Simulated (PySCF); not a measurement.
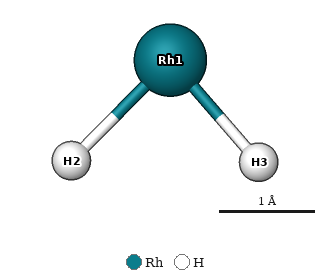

Fig. 1: The structure as given in the input (ball-and-stick view, seen at an oblique angle; atoms are numbered from 1 in the order of the input). Sticks mark near contacts.

# Geometry relaxation, with input and output: RhH2

- system: RhH2, multiplicity 2, SMILES [RhH2]
- method: PBE0-D3(BJ)/def2-SVP geometry optimisation, gas phase (PySCF 2.14.0)

## Input
```
{"job": {"xc": "PBE0", "basis": "def2-SVP", "d3": "d3bj", "grid": 1, "maxiter": 30, "shake": 0.01, "kind": "geom"}, "charge": 0, "multiplicity": 2}
Rh     0.005280     0.709630     0.002640
H     -0.987780    -0.399020    -0.012110
H      0.988510    -0.345560    -0.009710
```

The first line tells a small driver script what to run in PySCF; the rest is the geometry in Å.

Launch command:
```bash
OMP_NUM_THREADS=1 python <driver script> task.json out
```

## The program's output
```
step   0  E = -111.65928829  max force = 0.039739
step   1  E = -111.66240626  max force = 0.005697
step   2  E = -111.66250266  max force = 0.000519
step   3  E = -111.66250380  max force = 0.000041
optimisation converged
```

## Trajectory as extended XYZ (Å, eV, eV/Å), 4 frames, from step=0 to step=3
```
3
Properties=species:S:1:pos:R:3:forces:R:3 step=0 energy=-3038.40400
Rh    0.0053    0.7096    0.0026   -0.7357   2.0435   0.0250
H    -0.9878   -0.3990   -0.0121   -0.4461  -0.6357  -0.0084
H     0.9885   -0.3456   -0.0097    1.1818  -1.4077  -0.0166
3
Properties=species:S:1:pos:R:3:forces:R:3 step=1 energy=-3038.48884
Rh   -0.0015    0.7544   -0.0216    0.1362  -0.2929  -0.0066
H    -0.9959   -0.4066   -0.0437    0.0466   0.0693   0.0010
H     1.0126   -0.4059   -0.0488   -0.1828   0.2237   0.0055
3
Properties=species:S:1:pos:R:3:forces:R:3 step=2 energy=-3038.49146
Rh    0.0021    0.7483   -0.0217    0.0267  -0.0142  -0.0004
H    -0.9931   -0.4055   -0.0438   -0.0107  -0.0082  -0.0002
H     1.0062   -0.4008   -0.0486   -0.0159   0.0224   0.0006
3
Properties=species:S:1:pos:R:3:forces:R:3 step=3 energy=-3038.49150
Rh    0.0030    0.7477   -0.0217   -0.0017  -0.0004   0.0000
H    -0.9939   -0.4057   -0.0439   -0.0004   0.0009   0.0000
H     1.0061   -0.4001   -0.0485    0.0021  -0.0005   0.0000
```

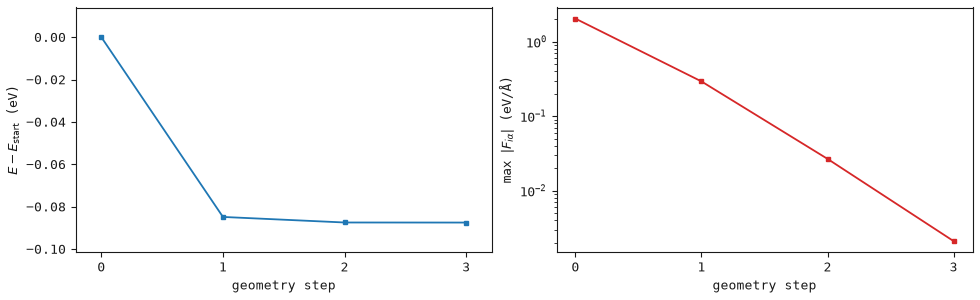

Fig. 2: Progress of the relaxation, step by step (steps are counted from 0).

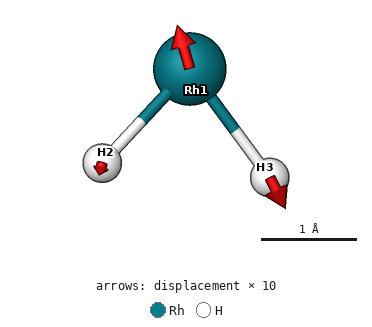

Fig. 3: The starting structure with the displacements as red arrows, magnified 10 times (ball-and-stick view, seen at a tilt). The two geometries are laid on each other by the best rigid fit. Over 3 geometry steps the energy falls by 0.087 eV. Largest force component: 2 eV/Å at the start, 0.0021 eV/Å at the end. Rh1 moves most after the best rigid fit: 0.049 Å. Largest moves by element: Rh 0.049 Å, H 0.038 Å. Distances before and after: Rh1–H3 1.442 → 1.525 Å, Rh1–H2 1.488 → 1.525 Å. Among the angles that change: H2–Rh1–H3 84.8° → 82.0°. (Atoms are counted from 1 in the order of the input.)

## Key numbers

```tsv
quantity	value
outcome	converged
total energy	−111.662504 hartree
⟨S²⟩	0.754
dipole moment	2.43 D
point group	C2v
hardware	1 CPU thread, shared host
wall time	2.7 s
peak memory	0.25 GiB
```

Hardware: one thread of Arm Neoverse V2. The machine was shared with other jobs.
